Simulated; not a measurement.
BH2N2 (SMILES [NH]B=N) (doublet)

The calculation's input:

```
crystal:
  periodic: [false, false, false]
  atoms:
    - {symbol: B, position_ang: [-2.181386, -0.059774, 1.666849]}
    - {symbol: "N", position_ang: [-1.852017, -0.670949, 0.546885]}
    - {symbol: N, position_ang: [-2.785083, 0.456280, 2.718507]}
    - {symbol: H, position_ang: [-0.940298, -0.746532, 0.125154]}
    - {symbol: H, position_ang: [-2.376318, 0.989653, 3.469045]}
basis:
  gaussian:
    orbitals: def2-TZVPD
magnetization:
  spin_polarized: true
  initial_magnetization: 1
hamiltonian:
  xc: {name: PBE0}
output: {forces: true, orbitals: {seedname: orbitals}}
```

Command:

```sh
dft run input.yaml --threads 2 --pin off --max-ram 4350MiB --events-out events.jsonl --progress --plain --runs-dir runs
```

Geometry: PBE0-D4/def2-TZVP.

Theory: isolated molecule in a Gaussian basis; Kohn-Sham density functional theory, functional PBE0.

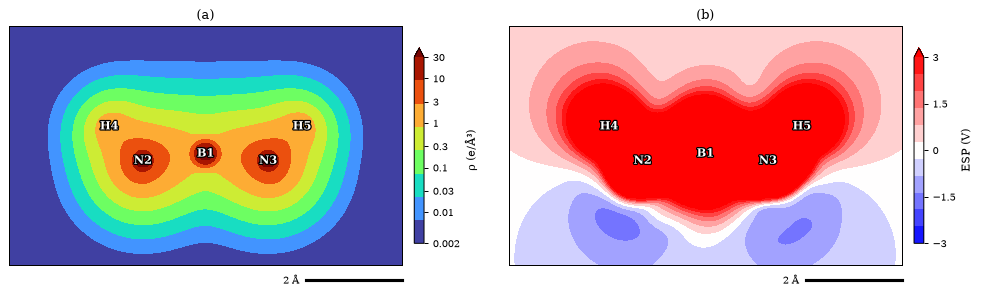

Figure 1. (a) total electron density; (b) electrostatic potential on the molecular plane.

### Read the bonding off the picture.

- The section cuts through B, N and H sites.
- B–N (1.32 Å): ρ is about 2.3 e/Å³ halfway.
- N–H (1.01 Å): ρ is about 2.9 e/Å³ halfway.
- In this plane, outside the dense part of the molecule, the potential is most negative (−1.6 V) near N2 and N3.

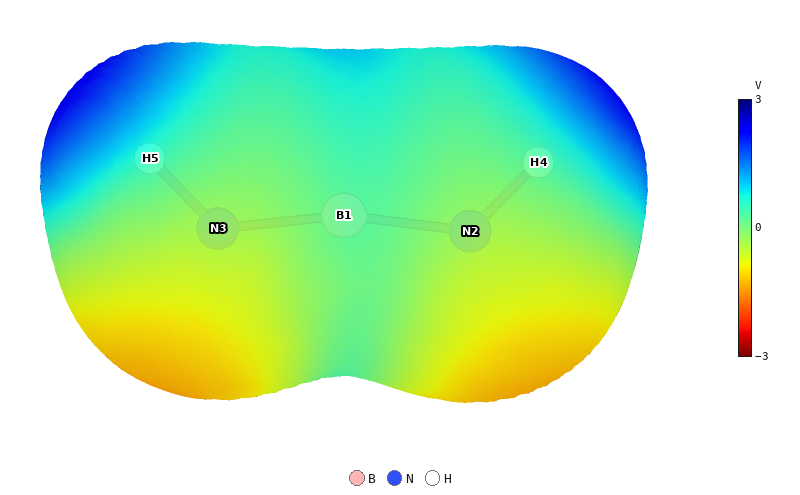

Figure 2. The molecular electrostatic potential painted on the density surface at 0.002 e/bohr³, seen across its widest extent; the colour scale runs from red (negative) to blue (positive).

### Describe the electrostatic potential map.

The most negative region (about −1.4 V) lies over N3, the most positive (about +2.3 V) over H4 and H5.

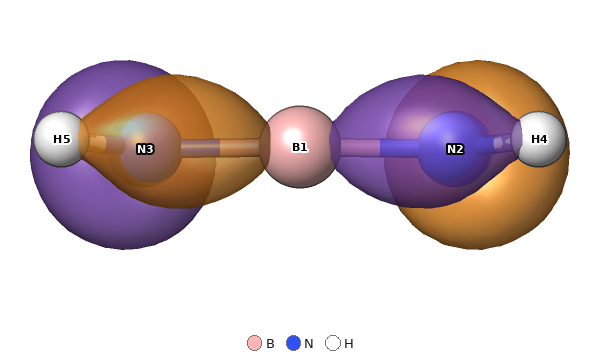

Figure 3. One frontier orbital at ±0.2 Å⁻³ᐟ² (orange and purple are the two phases), seen from one side.

### Which orbital is it: HOMO (β) or LUMO (β)?

The HOMO (β), at −8.16 eV. By Hirshfeld shares it lies mainly on N2 (about 40 %), N3 (about 40 %) and B1 (about 10 %); it is symmetric in the molecular plane (an in-plane orbital: σ, lone-pair or in-plane π type); largely a combination of lone pairs on N2 and N3.

Cost: the run behind this (5 atoms in its input) needed 3.3 s on 2 threads of Arm Neoverse V2. The host was shared, so the time is rough. The program was a development build.
